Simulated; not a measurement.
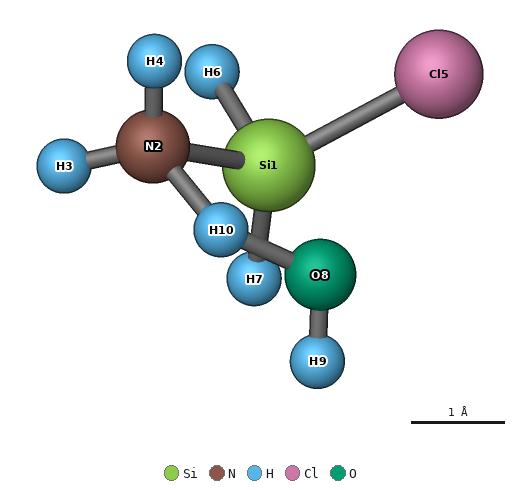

Fig. 1: The structure as given in the input (ball-and-stick view, seen at a tilt; atoms are numbered from 1 in the order of the input).

# SiNH$_{6}$ClO: molecular dynamics (part 1 of 4)

The run: molecular dynamics of SiNH$_{6}$ClO. Method and program: RKS B3LYP-D4/6-31G*.

It belongs to a series of runs on one base structure; here: dynamics from the highest image of the converged band. Figures and captions count atoms from 1; the log counts them from 0 in places.

## Input
```yaml
crystal:
  periodic: [false, false, false]
  atoms:
    - { symbol: Si, position_ang: [0.133504, -0.146728, 0.137969] }
    - { symbol: "N", position_ang: [0.089039, -0.158233, 2.036526] }
    - { symbol: H, position_ang: [-0.845677, -0.110467, 2.440439] }
    - { symbol: H, position_ang: [0.659901, 0.569682, 2.466693] }
    - { symbol: Cl, position_ang: [1.930826, 0.40067, -0.802899] }
    - { symbol: H, position_ang: [-0.524345, 1.192256, -0.031299] }
    - { symbol: H, position_ang: [-0.873438, -1.017862, -0.533529] }
    - { symbol: O, position_ang: [1.040543, -1.815414, 0.770396] }
    - { symbol: H, position_ang: [0.56929, -2.618602, 0.499] }
    - { symbol: H, position_ang: [0.624857, -1.284605, 1.816604] }
basis:
  gaussian: { orbitals: "6-31G*" }
hamiltonian:
  xc: b3lyp
  dispersion: d4
md:
  timestep: 0.5
  n_steps: 200
  ensemble: nve
  temperature: 100.0
  initial_velocities: maxwell_boltzmann
  seed: 3640
```

Hardware: 1 thread of AMD EPYC (Zen 3), 64 GiB of memory available, shared host.

Launch command:
```bash
dft run input.yaml --threads 1 --pin off --max-ram 2048MiB --backend cpu --events-out ev --progress --plain --runs-dir out
```

## What the program printed
```
Engine: dft, x86_64-unknown-linux-gnu
Functional definition: B3LYP
  parameter a0 = 0.2
  parameter ax = 0.72
  parameter ac = 0.81
  exchange = (1 - a0 - ax)*slater_x + ax*b88_x + a0*exact_x
  correlation = (1 - ac)*vwn_rpa_c + ac*lyp_c
864 factors; integrals over basis functions are off by at most 5.6e-4 eV
mean field evaluation 1: about -24028.5986 eV, gradient 6.3e1 eV
mean field evaluation 2: about -24019.3198 eV, gradient 9.3e1 eV
mean field evaluation 4: about -24035.6906 eV, gradient 5.2e0 eV
mean field evaluation 8: about -24035.7598 eV, gradient 3.6e-2 eV
mean field -24035.75981754 eV, -883.2978812713 hartree, gradient 1.6e-5 eV, S^2 0.000000; 0 other end points of the search recorded, 0 dependent functions left out
the calculation of the forces begins
reference -24035.76004317 eV, -883.2978895631 hartree; 26, 26 occupied and 54, 54 virtual orbitals, 864 factors
md step     0: t =     0.00 fs  T =   100.0 K  F+E_penalty+E_count = -24036.09425993 eV  E_kin = 0.103408 eV  conserved = -24035.99085193 eV  (25 SCF iters)
these checks for a lower state are left out or cut short: starts, cluster_reference, orbital_swaps, neighbouring_geometries, increment
864 factors; integrals over basis functions are off by at most 5.5e-4 eV
mean field evaluation 16: about -24035.7377 eV, gradient 6.6e-1 eV
mean field -24035.75722340 eV, -883.2977859385 hartree, gradient 5.1e-6 eV, S^2 0.000000; 0 other end points of the search recorded, 0 dependent functions left out
the calculation of the forces begins
reference -24035.75744897 eV, -883.2977942279 hartree; 26, 26 occupied and 54, 54 virtual orbitals, 864 factors
md step     1: t =     0.50 fs  T =    97.5 K  F+E_penalty+E_count = -24036.09162101 eV  E_kin = 0.100831 eV  conserved = -24035.99079002 eV  (30 SCF iters)
[... from here on the SCF iterations and repeated set-up lines of each step are left out, up to the last step ...]
md step     2: t =     1.00 fs  T =    90.5 K  F+E_penalty+E_count = -24036.08423072 eV  E_kin = 0.093582 eV  conserved = -24035.99064825 eV  (31 SCF iters)
md step     3: t =     1.50 fs  T =    81.0 K  F+E_penalty+E_count = -24036.07427539 eV  E_kin = 0.083794 eV  conserved = -24035.99048183 eV  (24 SCF iters)
md step     4: t =     2.00 fs  T =    71.6 K  F+E_penalty+E_count = -24036.06434514 eV  E_kin = 0.073998 eV  conserved = -24035.99034760 eV  (25 SCF iters)
md step     5: t =     2.50 fs  T =    64.1 K  F+E_penalty+E_count = -24036.05653973 eV  E_kin = 0.066255 eV  conserved = -24035.99028448 eV  (24 SCF iters)
md step     6: t =     3.00 fs  T =    59.5 K  F+E_penalty+E_count = -24036.05185712 eV  E_kin = 0.061556 eV  conserved = -24035.99030090 eV  (24 SCF iters)
md step     7: t =     3.50 fs  T =    57.7 K  F+E_penalty+E_count = -24036.05006009 eV  E_kin = 0.059687 eV  conserved = -24035.99037352 eV  (30 SCF iters)
md step     8: t =     4.00 fs  T =    57.6 K  F+E_penalty+E_count = -24036.05004348 eV  E_kin = 0.059587 eV  conserved = -24035.99045679 eV  (31 SCF iters)
md step     9: t =     4.50 fs  T =    58.1 K  F+E_penalty+E_count = -24036.05054892 eV  E_kin = 0.060048 eV  conserved = -24035.99050139 eV  (30 SCF iters)
md step    10: t =     5.00 fs  T =    58.5 K  F+E_penalty+E_count = -24036.05093333 eV  E_kin = 0.060457 eV  conserved = -24035.99047633 eV  (30 SCF iters)
md step    11: t =     5.50 fs  T =    59.2 K  F+E_penalty+E_count = -24036.05163634 eV  E_kin = 0.061248 eV  conserved = -24035.99038883 eV  (30 SCF iters)
md step    12: t =     6.00 fs  T =    61.7 K  F+E_penalty+E_count = -24036.05405465 eV  E_kin = 0.063767 eV  conserved = -24035.99028744 eV  (31 SCF iters)
md step    13: t =     6.50 fs  T =    67.3 K  F+E_penalty+E_count = -24036.05978764 eV  E_kin = 0.069547 eV  conserved = -24035.99024027 eV  (30 SCF iters)
md step    14: t =     7.00 fs  T =    76.7 K  F+E_penalty+E_count = -24036.06960299 eV  E_kin = 0.079310 eV  conserved = -24035.99029342 eV  (30 SCF iters)
md step    15: t =     7.50 fs  T =    89.3 K  F+E_penalty+E_count = -24036.08274197 eV  E_kin = 0.092302 eV  conserved = -24035.99043997 eV  (30 SCF iters)
md step    16: t =     8.00 fs  T =   102.9 K  F+E_penalty+E_count = -24036.09703406 eV  E_kin = 0.106412 eV  conserved = -24035.99062249 eV  (30 SCF iters)
md step    17: t =     8.50 fs  T =   115.1 K  F+E_penalty+E_count = -24036.10978004 eV  E_kin = 0.119014 eV  conserved = -24035.99076618 eV  (26 SCF iters)
md step    18: t =     9.00 fs  T =   123.9 K  F+E_penalty+E_count = -24036.11890111 eV  E_kin = 0.128084 eV  conserved = -24035.99081675 eV  (31 SCF iters)
md step    19: t =     9.50 fs  T =   128.6 K  F+E_penalty+E_count = -24036.12378792 eV  E_kin = 0.133030 eV  conserved = -24035.99075745 eV  (30 SCF iters)
md step    20: t =    10.00 fs  T =   130.5 K  F+E_penalty+E_count = -24036.12556172 eV  E_kin = 0.134954 eV  conserved = -24035.99060752 eV  (31 SCF iters)
md step    21: t =    10.50 fs  T =   131.8 K  F+E_penalty+E_count = -24036.12674765 eV  E_kin = 0.136333 eV  conserved = -24035.99041451 eV  (30 SCF iters)
md step    22: t =    11.00 fs  T =   135.6 K  F+E_penalty+E_count = -24036.13049120 eV  E_kin = 0.140247 eV  conserved = -24035.99024417 eV  (30 SCF iters)
md step    23: t =    11.50 fs  T =   144.4 K  F+E_penalty+E_count = -24036.13950138 eV  E_kin = 0.149336 eV  conserved = -24035.99016490 eV  (29 SCF iters)
md step    24: t =    12.00 fs  T =   159.3 K  F+E_penalty+E_count = -24036.15499417 eV  E_kin = 0.164773 eV  conserved = -24035.99022150 eV  (29 SCF iters)
md step    25: t =    12.50 fs  T =   179.5 K  F+E_penalty+E_count = -24036.17604321 eV  E_kin = 0.185636 eV  conserved = -24035.99040713 eV  (30 SCF iters)
md step    26: t =    13.00 fs  T =   202.2 K  F+E_penalty+E_count = -24036.19974264 eV  E_kin = 0.209089 eV  conserved = -24035.99065379 eV  (30 SCF iters)
md step    27: t =    13.50 fs  T =   223.8 K  F+E_penalty+E_count = -24036.22228787 eV  E_kin = 0.231429 eV  conserved = -24035.99085856 eV  (30 SCF iters)
md step    28: t =    14.00 fs  T =   241.4 K  F+E_penalty+E_count = -24036.24055424 eV  E_kin = 0.249617 eV  conserved = -24035.99093761 eV  (30 SCF iters)
md step    29: t =    14.50 fs  T =   253.8 K  F+E_penalty+E_count = -24036.25335650 eV  E_kin = 0.262481 eV  conserved = -24035.99087538 eV  (30 SCF iters)
md step    30: t =    15.00 fs  T =   262.0 K  F+E_penalty+E_count = -24036.26167132 eV  E_kin = 0.270941 eV  conserved = -24035.99073061 eV  (30 SCF iters)
md step    31: t =    15.50 fs  T =   268.0 K  F+E_penalty+E_count = -24036.26774615 eV  E_kin = 0.277154 eV  conserved = -24035.99059203 eV  (29 SCF iters, 3 dispersion substeps)
md step    32: t =    16.00 fs  T =   273.9 K  F+E_penalty+E_count = -24036.27375937 eV  E_kin = 0.283242 eV  conserved = -24035.99051720 eV  (30 SCF iters, 3 dispersion substeps)
md step    33: t =    16.50 fs  T =   280.9 K  F+E_penalty+E_count = -24036.28092995 eV  E_kin = 0.290424 eV  conserved = -24035.99050576 eV  (30 SCF iters, 3 dispersion substeps)
md step    34: t =    17.00 fs  T =   289.1 K  F+E_penalty+E_count = -24036.28948441 eV  E_kin = 0.298962 eV  conserved = -24035.99052254 eV  (30 SCF iters, 3 dispersion substeps)
md step    35: t =    17.50 fs  T =   298.5 K  F+E_penalty+E_count = -24036.29916316 eV  E_kin = 0.308623 eV  conserved = -24035.99053966 eV  (26 SCF iters, 3 dispersion substeps)
md step    36: t =    18.00 fs  T =   308.6 K  F+E_penalty+E_count = -24036.30965449 eV  E_kin = 0.319097 eV  conserved = -24035.99055795 eV  (29 SCF iters, 3 dispersion substeps)
md step    37: t =    18.50 fs  T =   319.2 K  F+E_penalty+E_count = -24036.32062462 eV  E_kin = 0.330028 eV  conserved = -24035.99059667 eV  (29 SCF iters, 3 dispersion substeps)
md step    38: t =    19.00 fs  T =   329.6 K  F+E_penalty+E_count = -24036.33147460 eV  E_kin = 0.340807 eV  conserved = -24035.99066731 eV  (30 SCF iters, 3 dispersion substeps)
md step    39: t =    19.50 fs  T =   338.9 K  F+E_penalty+E_count = -24036.34120430 eV  E_kin = 0.350452 eV  conserved = -24035.99075230 eV  (30 SCF iters, 3 dispersion substeps)
md step    40: t =    20.00 fs  T =   346.1 K  F+E_penalty+E_count = -24036.34869570 eV  E_kin = 0.357892 eV  conserved = -24035.99080341 eV  (30 SCF iters, 3 dispersion substeps)
md step    41: t =    20.50 fs  T =   350.7 K  F+E_penalty+E_count = -24036.35342123 eV  E_kin = 0.362652 eV  conserved = -24035.99076928 eV  (30 SCF iters, 3 dispersion substeps)
md step    42: t =    21.00 fs  T =   353.5 K  F+E_penalty+E_count = -24036.35615637 eV  E_kin = 0.365513 eV  conserved = -24035.99064333 eV  (30 SCF iters, 3 dispersion substeps)
md step    43: t =    21.50 fs  T =   356.4 K  F+E_penalty+E_count = -24036.35899998 eV  E_kin = 0.368505 eV  conserved = -24035.99049483 eV  (30 SCF iters, 3 dispersion substeps)
md step    44: t =    22.00 fs  T =   361.5 K  F+E_penalty+E_count = -24036.36429737 eV  E_kin = 0.373864 eV  conserved = -24035.99043357 eV  (31 SCF iters, 3 dispersion substeps)
md step    45: t =    22.50 fs  T =   369.9 K  F+E_penalty+E_count = -24036.37302944 eV  E_kin = 0.382514 eV  conserved = -24035.99051495 eV  (30 SCF iters, 3 dispersion substeps)
md step    46: t =    23.00 fs  T =   380.4 K  F+E_penalty+E_count = -24036.38402197 eV  E_kin = 0.393340 eV  conserved = -24035.99068246 eV  (29 SCF iters, 3 dispersion substeps)
md step    47: t =    23.50 fs  T =   390.6 K  F+E_penalty+E_count = -24036.39476098 eV  E_kin = 0.403938 eV  conserved = -24035.99082309 eV  (29 SCF iters, 3 dispersion substeps)
md step    48: t =    24.00 fs  T =   398.6 K  F+E_penalty+E_count = -24036.40303736 eV  E_kin = 0.412167 eV  conserved = -24035.99087063 eV  (30 SCF iters, 3 dispersion substeps)
md step    49: t =    24.50 fs  T =   403.4 K  F+E_penalty+E_count = -24036.40797294 eV  E_kin = 0.417136 eV  conserved = -24035.99083714 eV  (30 SCF iters, 3 dispersion substeps)
md step    50: t =    25.00 fs  T =   405.4 K  F+E_penalty+E_count = -24036.40993788 eV  E_kin = 0.419176 eV  conserved = -24035.99076182 eV  (30 SCF iters, 3 dispersion substeps)
md step    51: t =    25.50 fs  T =   405.5 K  F+E_penalty+E_count = -24036.41001800 eV  E_kin = 0.419353 eV  conserved = -24035.99066458 eV  (30 SCF iters, 3 dispersion substeps)
md step    52: t =    26.00 fs  T =   405.3 K  F+E_penalty+E_count = -24036.40969557 eV  E_kin = 0.419145 eV  conserved = -24035.99055085 eV  (29 SCF iters, 3 dispersion substeps)
md step    53: t =    26.50 fs  T =   406.4 K  F+E_penalty+E_count = -24036.41071459 eV  E_kin = 0.420275 eV  conserved = -24035.99043945 eV  (27 SCF iters, 3 dispersion substeps)
md step    54: t =    27.00 fs  T =   410.4 K  F+E_penalty+E_count = -24036.41476478 eV  E_kin = 0.424395 eV  conserved = -24035.99036938 eV  (23 SCF iters, 3 dispersion substeps)
md step    55: t =    27.50 fs  T =   418.3 K  F+E_penalty+E_count = -24036.42288483 eV  E_kin = 0.432504 eV  conserved = -24035.99038086 eV  (24 SCF iters, 3 dispersion substeps)
md step    56: t =    28.00 fs  T =   429.7 K  F+E_penalty+E_count = -24036.43486713 eV  E_kin = 0.444380 eV  conserved = -24035.99048750 eV  (23 SCF iters, 3 dispersion substeps)
md step    57: t =    28.50 fs  T =   443.3 K  F+E_penalty+E_count = -24036.44907911 eV  E_kin = 0.458421 eV  conserved = -24035.99065799 eV  (29 SCF iters, 3 dispersion substeps)
md step    58: t =    29.00 fs  T =   456.6 K  F+E_penalty+E_count = -24036.46296781 eV  E_kin = 0.472148 eV  conserved = -24035.99081979 eV  (29 SCF iters, 3 dispersion substeps)
md step    59: t =    29.50 fs  T =   467.4 K  F+E_penalty+E_count = -24036.47417953 eV  E_kin = 0.483291 eV  conserved = -24035.99088898 eV  (29 SCF iters, 3 dispersion substeps)
md step    60: t =    30.00 fs  T =   474.8 K  F+E_penalty+E_count = -24036.48180887 eV  E_kin = 0.490985 eV  conserved = -24035.99082369 eV  (30 SCF iters, 3 dispersion substeps)
md step    61: t =    30.50 fs  T =   480.0 K  F+E_penalty+E_count = -24036.48698058 eV  E_kin = 0.496315 eV  conserved = -24035.99066604 eV  (30 SCF iters, 3 dispersion substeps)
md step    62: t =    31.00 fs  T =   485.1 K  F+E_penalty+E_count = -24036.49217991 eV  E_kin = 0.501657 eV  conserved = -24035.99052293 eV  (30 SCF iters, 3 dispersion substeps)
md step    63: t =    31.50 fs  T =   492.4 K  F+E_penalty+E_count = -24036.49965865 eV  E_kin = 0.509178 eV  conserved = -24035.99048039 eV  (29 SCF iters, 3 dispersion substeps)
md step    64: t =    32.00 fs  T =   502.5 K  F+E_penalty+E_count = -24036.51014941 eV  E_kin = 0.519612 eV  conserved = -24035.99053733 eV  (30 SCF iters, 3 dispersion substeps)
md step    65: t =    32.50 fs  T =   514.7 K  F+E_penalty+E_count = -24036.52282949 eV  E_kin = 0.532196 eV  conserved = -24035.99063380 eV  (30 SCF iters, 3 dispersion substeps)
md step    66: t =    33.00 fs  T =   527.5 K  F+E_penalty+E_count = -24036.53615952 eV  E_kin = 0.545433 eV  conserved = -24035.99072623 eV  (30 SCF iters, 3 dispersion substeps)
md step    67: t =    33.50 fs  T =   539.4 K  F+E_penalty+E_count = -24036.54858011 eV  E_kin = 0.557779 eV  conserved = -24035.99080086 eV  (30 SCF iters, 3 dispersion substeps)
md step    68: t =    34.00 fs  T =   549.3 K  F+E_penalty+E_count = -24036.55881010 eV  E_kin = 0.567971 eV  conserved = -24035.99083922 eV  (30 SCF iters, 3 dispersion substeps)
md step    69: t =    34.50 fs  T =   556.4 K  F+E_penalty+E_count = -24036.56618253 eV  E_kin = 0.575374 eV  conserved = -24035.99080894 eV  (30 SCF iters, 3 dispersion substeps)
md step    70: t =    35.00 fs  T =   561.3 K  F+E_penalty+E_count = -24036.57111933 eV  E_kin = 0.580419 eV  conserved = -24035.99069988 eV  (29 SCF iters, 3 dispersion substeps)
md step    71: t =    35.50 fs  T =   565.4 K  F+E_penalty+E_count = -24036.57525465 eV  E_kin = 0.584705 eV  conserved = -24035.99054980 eV  (29 SCF iters, 3 dispersion substeps)
md step    72: t =    36.00 fs  T =   571.0 K  F+E_penalty+E_count = -24036.58084858 eV  E_kin = 0.590419 eV  conserved = -24035.99042932 eV  (26 SCF iters, 3 dispersion substeps)
md step    73: t =    36.50 fs  T =   579.6 K  F+E_penalty+E_count = -24036.58971146 eV  E_kin = 0.599310 eV  conserved = -24035.99040148 eV  (28 SCF iters, 3 dispersion substeps)
md step    74: t =    37.00 fs  T =   591.6 K  F+E_penalty+E_count = -24036.60222202 eV  E_kin = 0.611730 eV  conserved = -24035.99049207 eV  (28 SCF iters, 3 dispersion substeps)
md step    75: t =    37.50 fs  T =   605.6 K  F+E_penalty+E_count = -24036.61693875 eV  E_kin = 0.626265 eV  conserved = -24035.99067361 eV  (28 SCF iters, 3 dispersion substeps)
md step    76: t =    38.00 fs  T =   619.1 K  F+E_penalty+E_count = -24036.63103474 eV  E_kin = 0.640161 eV  conserved = -24035.99087352 eV  (28 SCF iters, 3 dispersion substeps)
md step    77: t =    38.50 fs  T =   629.0 K  F+E_penalty+E_count = -24036.64143291 eV  E_kin = 0.650431 eV  conserved = -24035.99100165 eV  (28 SCF iters, 3 dispersion substeps)
md step    78: t =    39.00 fs  T =   633.6 K  F+E_penalty+E_count = -24036.64618881 eV  E_kin = 0.655193 eV  conserved = -24035.99099587 eV  (28 SCF iters, 3 dispersion substeps)
md step    79: t =    39.50 fs  T =   633.0 K  F+E_penalty+E_count = -24036.64543210 eV  E_kin = 0.654572 eV  conserved = -24035.99085965 eV  (28 SCF iters, 3 dispersion substeps)
md step    80: t =    40.00 fs  T =   629.2 K  F+E_penalty+E_count = -24036.64130971 eV  E_kin = 0.650649 eV  conserved = -24035.99066071 eV  (28 SCF iters, 3 dispersion substeps)
md step    81: t =    40.50 fs  T =   625.2 K  F+E_penalty+E_count = -24036.63696142 eV  E_kin = 0.646476 eV  conserved = -24035.99048573 eV  (28 SCF iters, 3 dispersion substeps)
md step    82: t =    41.00 fs  T =   623.5 K  F+E_penalty+E_count = -24036.63518618 eV  E_kin = 0.644792 eV  conserved = -24035.99039437 eV  (28 SCF iters, 3 dispersion substeps)
md step    83: t =    41.50 fs  T =   625.7 K  F+E_penalty+E_count = -24036.63747079 eV  E_kin = 0.647059 eV  conserved = -24035.99041187 eV  (28 SCF iters, 3 dispersion substeps)
md step    84: t =    42.00 fs  T =   631.5 K  F+E_penalty+E_count = -24036.64355521 eV  E_kin = 0.653022 eV  conserved = -24035.99053362 eV  (28 SCF iters, 3 dispersion substeps)
md step    85: t =    42.50 fs  T =   639.0 K  F+E_penalty+E_count = -24036.65152701 eV  E_kin = 0.660816 eV  conserved = -24035.99071105 eV  (28 SCF iters, 3 dispersion substeps)
md step    86: t =    43.00 fs  T =   645.8 K  F+E_penalty+E_count = -24036.65861571 eV  E_kin = 0.667763 eV  conserved = -24035.99085256 eV  (28 SCF iters, 3 dispersion substeps)
md step    87: t =    43.50 fs  T =   649.6 K  F+E_penalty+E_count = -24036.66259850 eV  E_kin = 0.671723 eV  conserved = -24035.99087531 eV  (29 SCF iters, 3 dispersion substeps)
md step    88: t =    44.00 fs  T =   650.1 K  F+E_penalty+E_count = -24036.66305964 eV  E_kin = 0.672297 eV  conserved = -24035.99076259 eV  (29 SCF iters, 3 dispersion substeps)
md step    89: t =    44.50 fs  T =   649.0 K  F+E_penalty+E_count = -24036.66165956 eV  E_kin = 0.671087 eV  conserved = -24035.99057270 eV  (30 SCF iters, 3 dispersion substeps)
md step    90: t =    45.00 fs  T =   648.8 K  F+E_penalty+E_count = -24036.66126484 eV  E_kin = 0.670865 eV  conserved = -24035.99039957 eV  (30 SCF iters, 3 dispersion substeps)
md step    91: t =    45.50 fs  T =   652.0 K  F+E_penalty+E_count = -24036.66451131 eV  E_kin = 0.674189 eV  conserved = -24035.99032277 eV  (26 SCF iters, 3 dispersion substeps)
md step    92: t =    46.00 fs  T =   659.7 K  F+E_penalty+E_count = -24036.67255439 eV  E_kin = 0.682177 eV  conserved = -24035.99037775 eV  (29 SCF iters, 3 dispersion substeps)
md step    93: t =    46.50 fs  T =   671.1 K  F+E_penalty+E_count = -24036.68450514 eV  E_kin = 0.693960 eV  conserved = -24035.99054525 eV  (30 SCF iters, 3 dispersion substeps)
md step    94: t =    47.00 fs  T =   683.7 K  F+E_penalty+E_count = -24036.69772226 eV  E_kin = 0.706961 eV  conserved = -24035.99076145 eV  (30 SCF iters, 3 dispersion substeps)
md step    95: t =    47.50 fs  T =   694.2 K  F+E_penalty+E_count = -24036.70882956 eV  E_kin = 0.717892 eV  conserved = -24035.99093731 eV  (30 SCF iters, 3 dispersion substeps)
md step    96: t =    48.00 fs  T =   700.2 K  F+E_penalty+E_count = -24036.71510584 eV  E_kin = 0.724110 eV  conserved = -24035.99099556 eV  (29 SCF iters, 3 dispersion substeps)
md step    97: t =    48.50 fs  T =   700.9 K  F+E_penalty+E_count = -24036.71568937 eV  E_kin = 0.724784 eV  conserved = -24035.99090497 eV  (29 SCF iters, 3 dispersion substeps)
md step    98: t =    49.00 fs  T =   697.6 K  F+E_penalty+E_count = -24036.71206034 eV  E_kin = 0.721364 eV  conserved = -24035.99069629 eV  (28 SCF iters, 3 dispersion substeps)
md step    99: t =    49.50 fs  T =   693.5 K  F+E_penalty+E_count = -24036.70755404 eV  E_kin = 0.717103 eV  conserved = -24035.99045133 eV  (28 SCF iters, 3 dispersion substeps)
md step   100: t =    50.00 fs  T =   692.2 K  F+E_penalty+E_count = -24036.70606350 eV  E_kin = 0.715787 eV  conserved = -24035.99027643 eV  (28 SCF iters, 3 dispersion substeps)
```

The B3LYP-D4/6-31G* dynamics run behind this (10 atoms in its input) needed 9.7 min (wall time) on one thread of AMD EPYC 7R43 (Zen 3). The machine was shared, and the program was a development build.
